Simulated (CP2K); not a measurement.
# Bridging oxygens in 50SiO₂–25CaO–25Al₂O₃ (mol %) glass

A 50SiO₂–25CaO–25Al₂O₃ (mol %) glass at 2.75 g/cm³. 78 atoms were melted at 4000 K with the pair potential of Pedone and co-workers (2006) and cooled to 300 K at 60 K/ps. After that cell and atoms were relaxed with PBE in CP2K, which took the density from 2.71 to 2.75 g/cm³.

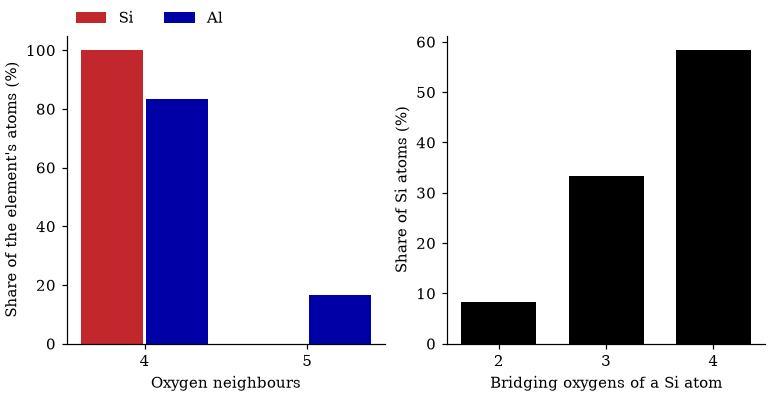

All 12 Si atoms have four oxygen neighbours. Of the 12 Al atoms 10 have four oxygen neighbours and 2 have five. Bonds to Ca aren't counted here. An oxygen bridges where it is bound to two or more Si or Al atoms: 42 of the 48 oxygens do, 6 hang on one such atom. On average a Si atom has 3.50 bridging oxygens. Of the 56 pairs of neighbouring units (each a Si or Al atom with its oxygens), 54 share a corner and 2 an edge. Real glass of this kind has fewer aluminium atoms without exactly four oxygens; some of these come from the fast quench.

Values given without a source come from calculations.

Run time: 23 min on 4 MPI ranks of Arm Neoverse V2, shared host (CP2K, relaxation, PBE, CaAl2Si2O8, 78 atoms, k-mesh 1×1×1, basis DZVP-MOLOPT-SR-GTH).
